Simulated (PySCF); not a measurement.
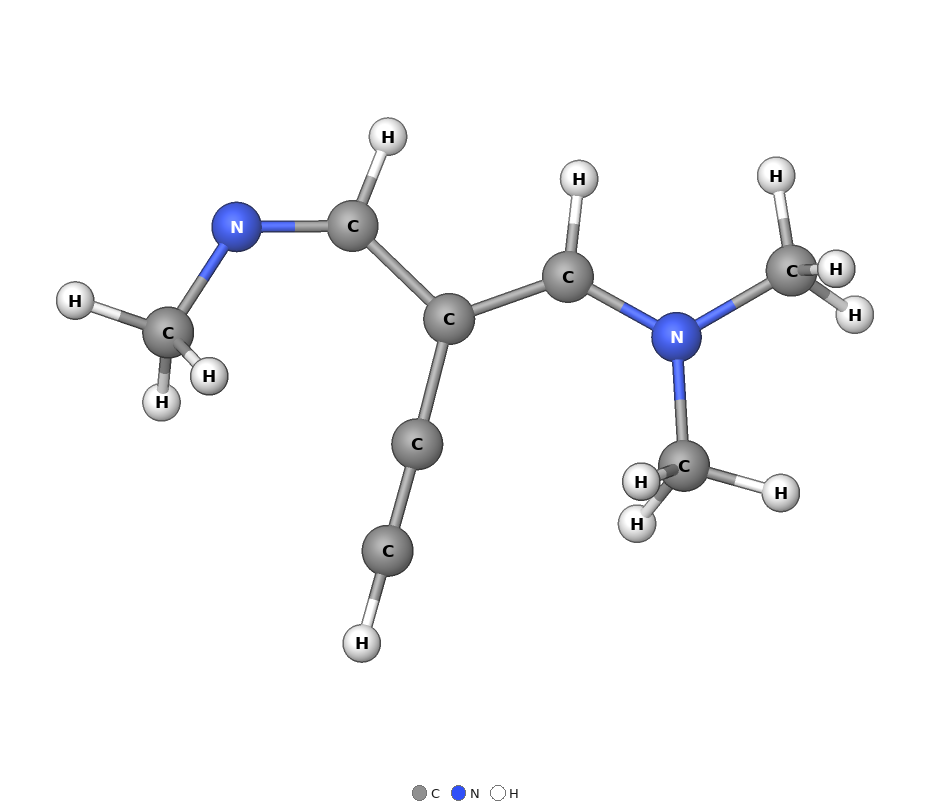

The picture shows a molecular structure as a ball-and-stick model. Every bond is drawn as one stick, whatever its order.

Computed geometry: GFN2-xTB optimisation. No frequency run is at hand to confirm it as a minimum.

Description:

It has 22 atoms: 8 carbon, 12 hydrogen and 2 nitrogen (C8H12N2). As SMILES it reads `C#CC(/C=N\C)=C\N(C)C`. It has no ring. Among its groups: alkene, alkyne, imine. The point group is C1. Coordination: 2 C linear; 3 C trigonal planar; 1 N bent; 3 C tetrahedral; 1 N trigonal planar.

The parts below concern this one geometry. Atoms keep their numbers from picture to picture.

**Shape**

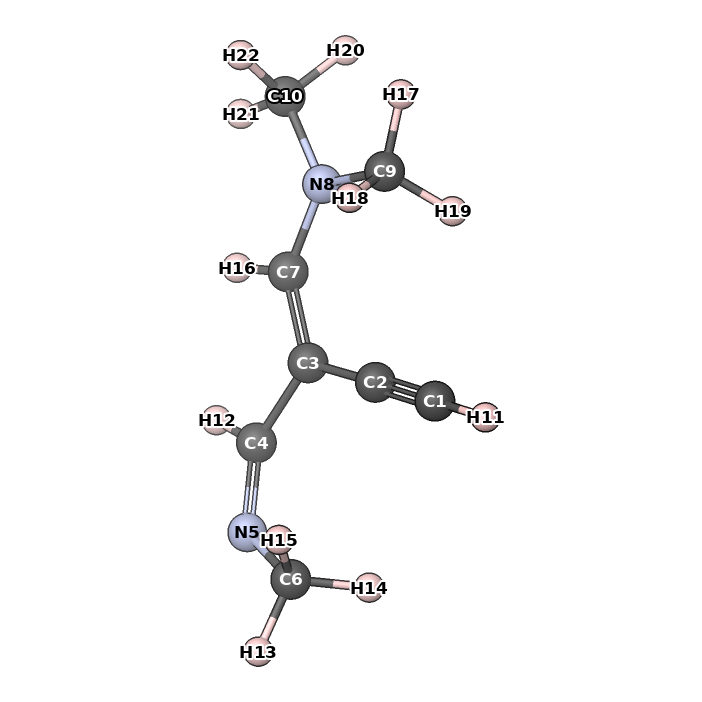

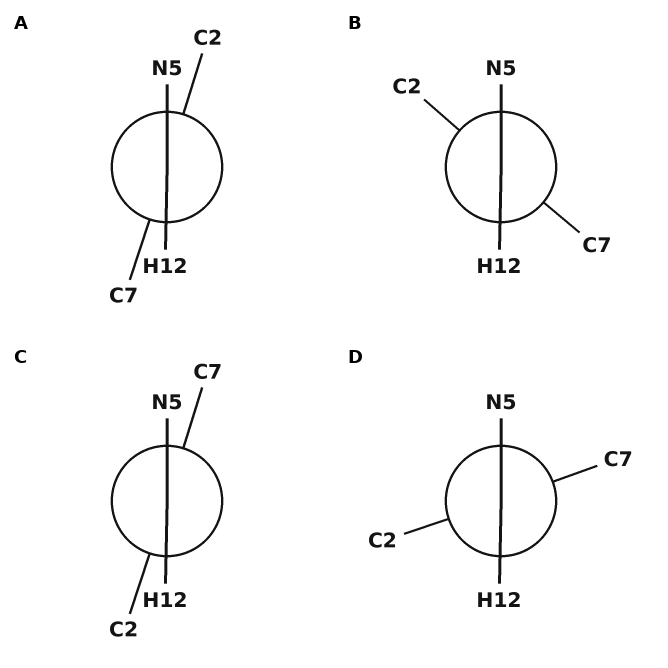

Depth is shown by fading: the farther an atom, the more it takes the colour of the background. Bonds that would overlap in a projection are set slightly apart. No frequency run is at hand to confirm it as a minimum.

Question: Which Newman projection shows the view along C4–C3, with C4 in front?

Answer: A. The torsion angle N5–C4–C3–C7 is −170°, antiperiplanar (anti).

**Electronic properties**

No frequency run is at hand to confirm it as a minimum. Method: PBE0/pcSseg-1, gas phase (PySCF 2.14.0).

What does the calculation give?

- dipole moment: 5.68 D
- HOMO energy (Kohn–Sham orbital): −5.52 eV
- LUMO energy (Kohn–Sham orbital): −0.55 eV
- HOMO–LUMO gap: 4.97 eV

**NMR shielding**

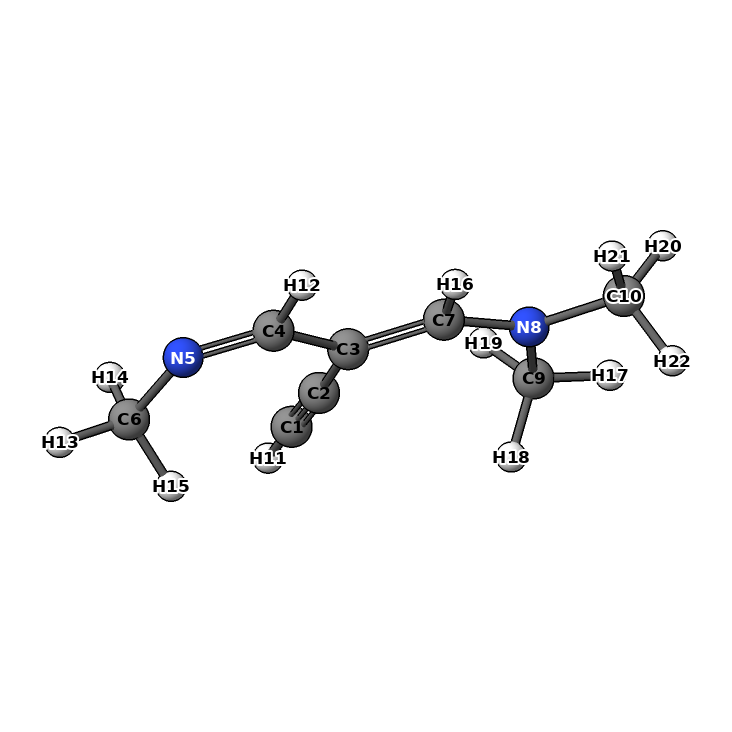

The questions are on isotropic NMR shieldings of the N atoms. No frequency run is at hand to confirm it as a minimum. Level of theory: GIAO PBE0/pcSseg-1 NMR shielding, non-relativistic, gas phase (PySCF 2.14.0).

List the isotropic NMR shieldings of the N atoms.

```
atom  σ (ppm)
  N5    −81.0
  N8    168.7
```

**Quadrupole coupling**

No frequency run is at hand to confirm it as a minimum. Electric field gradients from the ground-state density, PBE0/pcSseg-1 (PySCF 2.14.0), non-relativistic apart from any core potentials.

Give the largest field-gradient component, the quadrupole coupling constant and the asymmetry for 14N at N5 (Q = 20.44 mb), 14N at N8 (Q = 20.44 mb), 2H at H11 (Q = 2.86 mb), 2H at H12 (Q = 2.86 mb).

| atom | V_zz (a.u.) | e²qQ/h (MHz) | η |
| --- | --- | --- | --- |
| N5 | −1.050 | −5.04 | 0.13 |
| N8 | −1.050 | −5.04 | 0.04 |
| H11 | 0.400 | 0.269 | 0.02 |
| H12 | 0.307 | 0.206 | 0.08 |

The PBE0/pcSseg-1 NMR shielding run behind this (22 atoms in its input) needed 96 s of wall time on one thread (processor not recorded).
